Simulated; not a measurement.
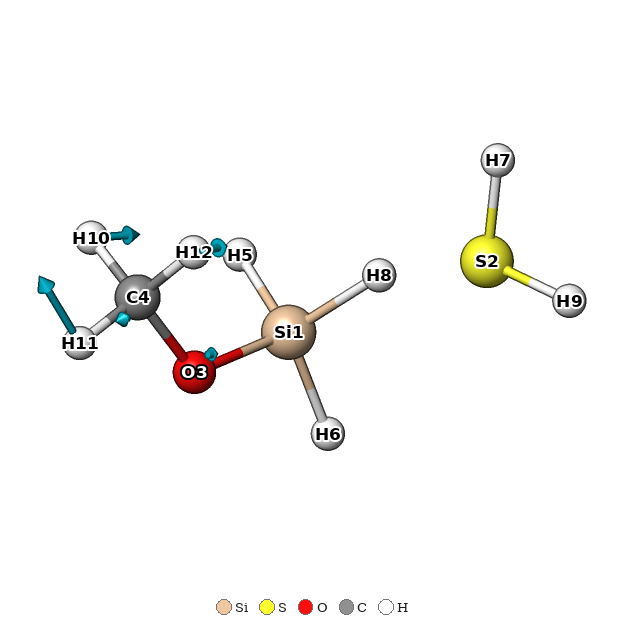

The arrows show one normal mode. Harmonic vibrations computed with RKS PBE0-D4/def2-TZVP at a stationary point of the same level.

Q: Estimate its harmonic wavenumber.

A: 1216 cm⁻¹; it is mode 19 of 30 counted from the lowest.

A run of the PBE0-D4/def2-TZVP vibrational analysis behind this (12 atoms in its input) took 2.4 min on 4 threads of Arm Neoverse V1. The host was shared, and the program was a development build.
